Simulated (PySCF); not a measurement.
Consider C₂H₉F₃SSi₃ (SMILES FC(F)(F)SC([SiH3])([SiH3])[SiH3]).

The calculation's input:

```
{"job": {"kind": "nmr", "xc": "PBE0", "basis": "pcSseg-1"}, "charge": 0, "multiplicity": 1}
F      3.691864    -0.422496     0.129222
C      2.490660    -0.077411    -0.331443
F      2.387091     1.249288    -0.204092
F      2.496322    -0.328561    -1.649033
S      1.218328    -1.013150     0.568244
C     -0.371193    -0.161536     0.193541
Si    -1.638295    -1.531592     0.656092
Si    -0.507429     0.266037    -1.667265
Si    -0.523417     1.347767     1.365784
H     -2.971907    -0.963938     0.466923
H     -1.439852    -1.923170     2.051357
H     -1.431977    -2.687389    -0.215020
H      0.375258     1.382974    -1.995567
H     -0.169015    -0.916900    -2.454137
H     -1.896398     0.669974    -1.877776
H     -0.170417     0.899891     2.711968
H     -1.914447     1.795312     1.304813
H      0.366065     2.421217     0.934732
```

Command:

```sh
OMP_NUM_THREADS=1 python probes_run.py task.json out
```

Geometry: GFN2-xTB.

These are results of PySCF 2.14.0, PBE0/pcSseg-1, SCF density, gas phase, non-relativistic, not measurements.

Question: What will maps of the electron density and electron localisation function show?

Answer: C–S (1.84 Å): ρ at the midpoint is about 1.1 e/Å³; the ELF peaks at about 0.90 between the atoms; a covalent bond.
C–Si (1.92 Å): ρ is about 0.85 e/Å³ halfway; the ELF peaks at about 0.95 between the atoms, as expected for a shared electron pair.
Si–H (1.46 Å): the density is about 0.81 e/Å³ at the midpoint; the ELF climbs to about 1 towards the hydrogen, as it does in any bond to H.

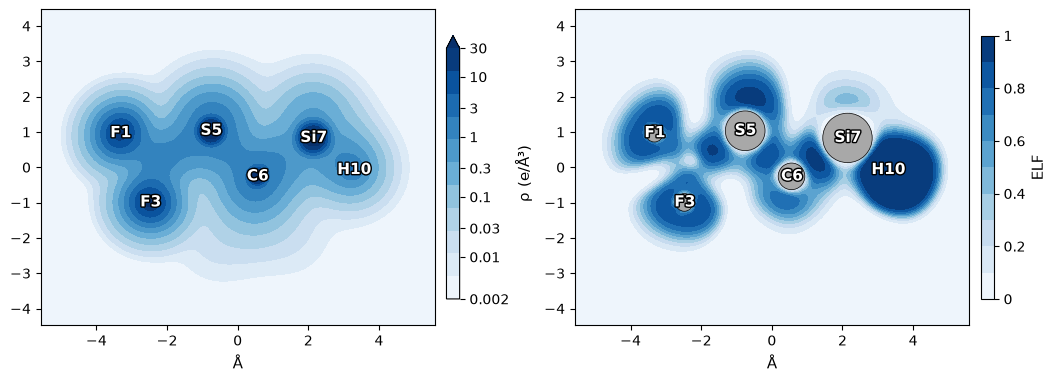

Computed electron density and electron localisation function on the plane of atoms C6, Si7 and H10, in this order. Grey discs cover the atomic cores in the ELF map. 

Run time: the PBE0/pcSseg-1 NMR shielding run behind this (18 atoms in its input) took 1.8 min on one thread of Arm Neoverse N1, with a peak memory of 1 GiB. The host was shared with other jobs.
